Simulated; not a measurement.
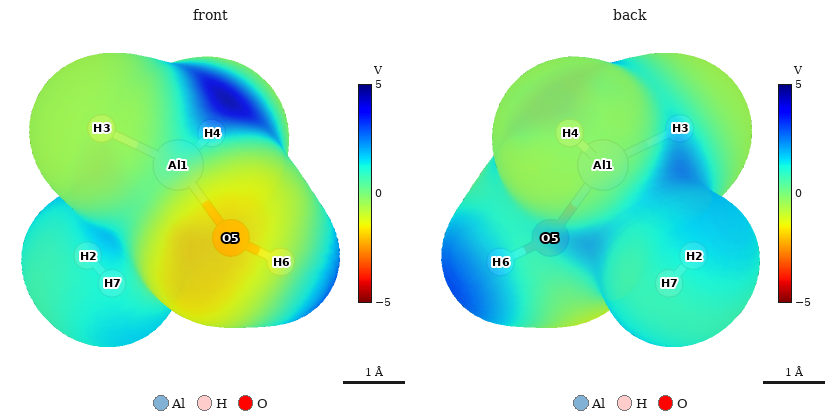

AlH₃O···H₂. The molecular electrostatic potential painted on the density surface at 0.004 e/bohr³, seen from the front and from behind; red is negative and blue positive.

Method: RKS PBE-D4/def2-SVP.

```xyz
7

Al    0.0398   -0.5347   -0.3005
H    -0.0394    0.2253    2.0288
H     1.4319    0.2151   -0.4769
H    -1.3908    0.1522   -0.5124
O     0.1674   -2.2332   -0.0050
H    -0.6090   -2.8116    0.0581
H     0.0715   -0.5382    2.0620
```

**Where is the surface potential most negative and most positive?**

The most negative region (about −1.9 V) lies over O5, the most positive (about +4.1 V) over Al1. O5 is a likely acceptor of a hydrogen bond.

The PBE-D4/def2-SVP relaxation behind this (7 atoms in its input) needed 16 s on one thread of AMD EPYC 7R43 (Zen 3), with a peak memory of 0.12 GiB. The host was shared with other jobs. The program was a development build.
